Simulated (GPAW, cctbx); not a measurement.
# Structure factors of SnS by PBE, LDA, RPBE and r²SCAN

SnS, cubic, space group Fm3̄m (No. 225), a = 5.782 Å. The same cell was run with PBE, LDA, RPBE and r²SCAN in GPAW, and the bars show how far three structure factors of the conventional cell lie from those by PBE. The geometry is the one relaxed with PBE. Core electrons are frozen as in free atoms, for r²SCAN as in those by PBE.

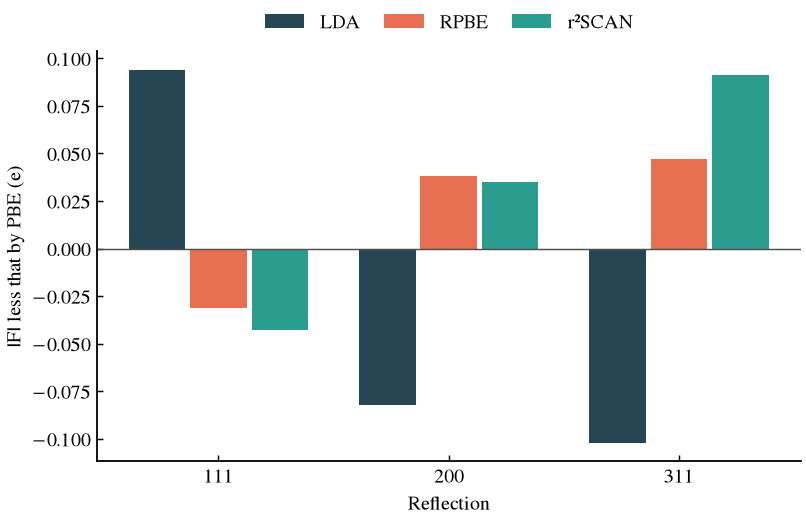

| functional | F(111) (e) | F(200) (e) | F(311) (e) |
| --- | --- | --- | --- |
| PBE | 122.187 | 215.797 | 105.128 |
| LDA | 122.281 | 215.715 | 105.026 |
| RPBE | 122.156 | 215.835 | 105.175 |
| r²SCAN | 122.144 | 215.832 | 105.219 |

The largest difference is −0.102 e, by LDA on 311. For comparison, bonding itself changes |F| of 311 by 0.355 e with PBE, so the functional matters on that scale. Whether SnS takes this structure at room conditions isn't tested here.

Unless a measurement is named, the values are calculated.

Measured cost of the runs behind these results (SnS), on shared hosts:

| program | run | level | atoms | k-mesh | cutoff | hardware | runs | wall time |
| --- | --- | --- | --- | --- | --- | --- | --- | --- |
| GPAW | SCF and density | PBE | 2 | 6×6×6 | 450 eV | 4 MPI ranks of Intel Xeon Platinum 8375C at 2.90GHz (Ice Lake) | 1 | 5.7 s |
| cctbx | structure factors | – | – | – | – | 1 thread of Intel Xeon Platinum 8375C at 2.90GHz (Ice Lake) | 3 | 0.24 to 0.25 s each |
| GPAW | SCF and density | LDA | 2 | 6×6×6 | 450 eV | 4 MPI ranks of Intel Xeon Platinum 8375C at 2.90GHz (Ice Lake) | 1 | 4.8 s |
| GPAW | SCF and density | RPBE | 2 | 6×6×6 | 450 eV | 4 MPI ranks of Intel Xeon Platinum 8375C at 2.90GHz (Ice Lake) | 1 | 5.4 s |
| GPAW | SCF and density | r2SCAN | 2 | 6×6×6 | 450 eV | 4 MPI ranks of Intel Xeon Platinum 8375C at 2.90GHz (Ice Lake) | 1 | 11 s |

Each time is that of one step. Some steps read the files of earlier runs, which need not all be listed here.
